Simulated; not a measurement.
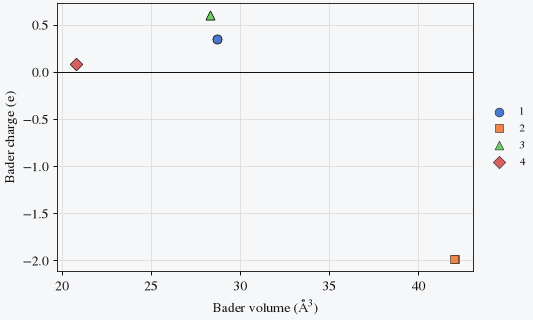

Bader charges of the atoms (positive: electrons lost), against the volumes of their basins.

Structure: K2NaCa2Ga, space group Ibam, 12 atoms in the cell.

Computed with an electronic-structure code: DFT with PBEsol, PAW plane waves, no spin polarisation, 6×6×5 k mesh, 420 eV cutoff.

Which number is which element?

1 is K; 2 is Ga; 3 is Ca; 4 is Na. The Bader charges are Ca +0.60 e, K +0.35 e, Na +0.09 e and Ga −1.99 e.

The structure was built from a prototype or by substitution, so it need not be a known phase. The atoms aren't at rest in this cell (largest force 1.3 eV/Å), so the relaxed material can differ. The cell is at 9 GPa in this functional.

Cost: the run behind this (12 atoms in its input) took 2.9 min on one thread (processor not recorded). The program was a development build.
